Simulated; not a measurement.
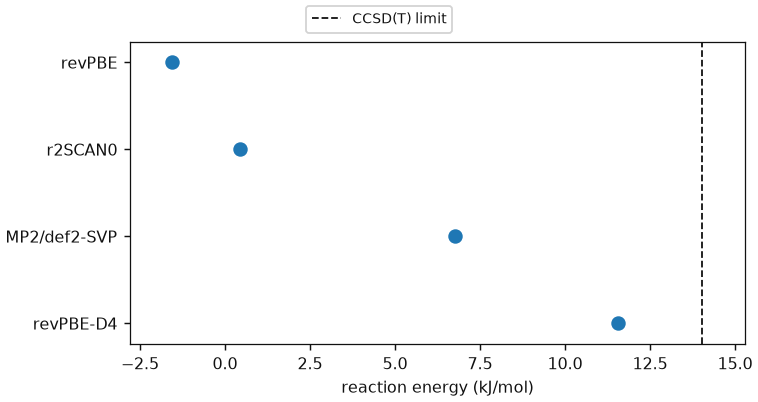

Electronic reaction energy of CH₇NOSn (C[O][SnH2][NH2]) + H₂ ([H][H]) → SnNH₅ ([NH2][SnH3]) + CH₄O (CO) (SMILES in brackets) at several levels (functionals in def2-TZVPP unless a basis is named), isolated molecules at PBE0-D4 triple-zeta geometries, minima by their frequencies, no zero-point or thermal terms. The line is frozen-core CCSD(T) at the basis limit (MP2 extrapolated from triple and quadruple zeta, plus CCSD(T) less MP2 in a smaller set). No dispersion term is added to revPBE and r2SCAN0. The distance of MP2/def2-SVP to the limit includes basis error. Core potentials past Kr. The limit lies 8.5 kJ/mol from CCSD(T)/def2-TZVPP, so the line itself is uncertain by a part of that.

> What do zero-point energy and temperature add?

Zero-point change 16.6 kJ/mol; at 298.15 K and 1 bar the CCSD(T) limit plus thermal terms gives an enthalpy of reaction of 25.6 and a free energy of 14.7 kJ/mol (harmonic PBE0-D4 modes, ideal gas).

> Give the values.

| level | kJ/mol | less CCSD(T) limit |
| --- | --- | --- |
| revPBE | −1.5 | −15.6 |
| r2SCAN0 | 0.4 | −13.6 |
| MP2/def2-SVP | 6.7 | −7.3 |
| revPBE-D4 | 11.6 | −2.5 |
| CCSD(T) limit | 14.0 | 0.0 |

Caveats: outer-core shells are correlated without core-valence functions, which makes the correlated values less sure; spin-orbit coupling is left out, and with Sn it can shift these values; one conformer of each flexible molecule.
